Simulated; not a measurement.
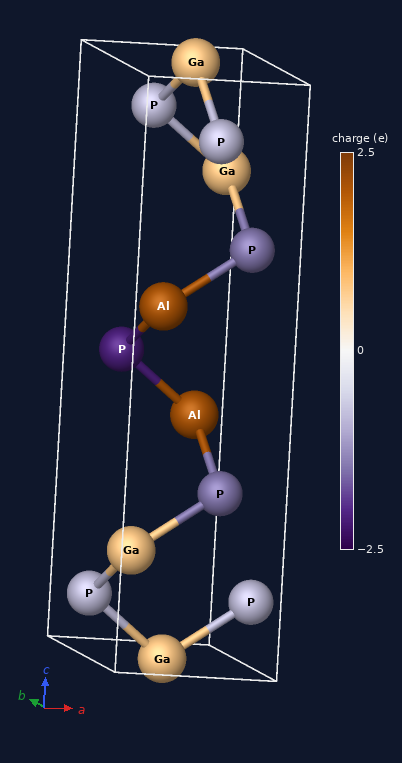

A ball-and-stick rendering, viewed slightly off an axis. The cell (the run's own, in a reduced setting) is outlined; an atom on or near a face, edge or corner is repeated at each equivalent position. The atoms of this Al2Ga3P5 cell are coloured by their Bader charge.

Setup: DFT PBEsol, scalar-relativistic, plane waves, PAW; a basis cut at 420 eV, k-points about 0.23 Å⁻¹ apart, Gaussian smearing of 0.02 eV, no spin polarisation.

**Interpret the colouring.**

Most positive: Al; most negative: P. Charges: about Al +2.1 e; Ga +0.8 e; P -2.1 to -0.8 e.

Origin of the cell: a structure type filled with these elements by a generator (whether the compound takes this form wasn't checked). Earlier steps of the study, as a rule a relaxation of our own, may have changed the cell and positions, so they can lie some per cent off the listed ones. An electronic-structure calculation with the program was run on it.

The PBEsol single point behind this (10 atoms in its input) took 4.8 min of wall time on 4 threads of AMD EPYC (Zen 3), with a peak memory of 2.3 GiB. The host was shared with other jobs. The program was a development build.
